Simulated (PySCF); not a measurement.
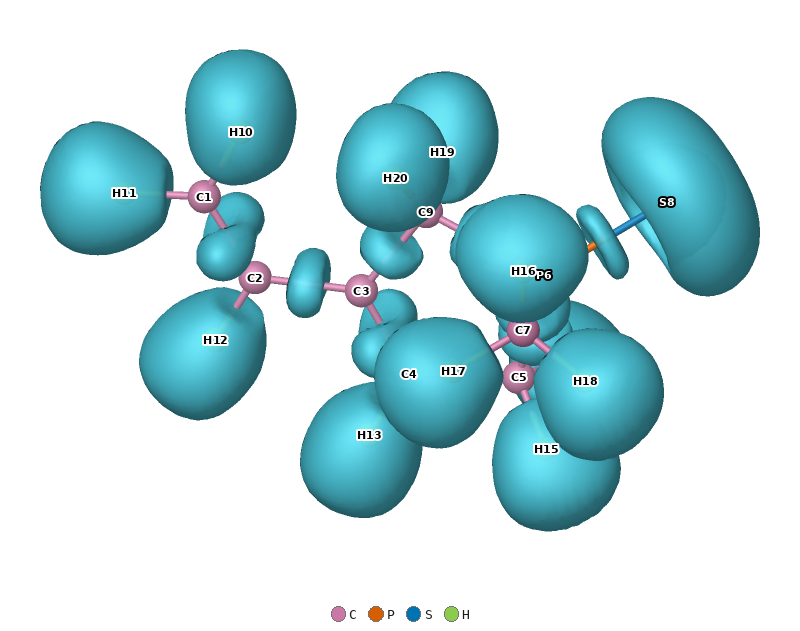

Figure. C₇H₁₁PS. Isosurface of the ELF at 0.8 (cyan), seen at an oblique angle. Core shells and regions of very low density are left out.

Geometry: PBE0-D3(BJ)/def2-SVP.

All numbers below come from PBE0/pcSseg-1, SCF density, gas phase, non-relativistic (PySCF).

```xyz
20

C    -2.9148    0.3440   -1.4490
C    -2.3182    0.4003   -0.2503
C    -0.9749   -0.0750    0.0510
C    -0.4358   -0.0140    1.2895
C     0.9475   -0.5526    1.4723
P     1.5940   -0.6899   -0.2562
C     2.2343    0.9770   -0.6150
S     2.8094   -2.1420   -0.6935
C    -0.0928   -0.6864   -1.0071
H    -2.4162   -0.0877   -2.3206
H    -3.9281    0.7255   -1.5958
H    -2.8645    0.8333    0.5955
H    -0.9948    0.3997    2.1356
H     0.9612   -1.5633    1.9160
H     1.5966    0.0835    2.0954
H     2.4661    1.0350   -1.6876
H     1.5016    1.7509   -0.3411
H     3.1667    1.1176   -0.0507
H    -0.3682   -1.7305   -1.2305
H    -0.0977   -0.1302   -1.9578
```

Where are the electrons localised?

Answer. The ELF exceeds this value in five regions between bonded C–C atoms (shared pairs), three regions between bonded C–P atoms (shared pairs), one region between bonded P–S atoms (shared pairs), eleven regions around hydrogen nuclei and one ring or bowl of non-bonding electrons around S.

Values along some short contacts:
C–C (1.34 Å): the ELF peaks at about 0.95 between the atoms: a short, multiple covalent bond. C–P (1.82 Å): the ELF peaks at about 0.95 between the atoms; localised, covalent bonding.

Cost: the PBE0/pcSseg-1 NMR shielding run behind this (20 atoms in its input) needed 93 s of wall time on one thread of Arm Neoverse N1, with a peak memory of 1.1 GiB. The host was shared with other jobs, which can slow a run.
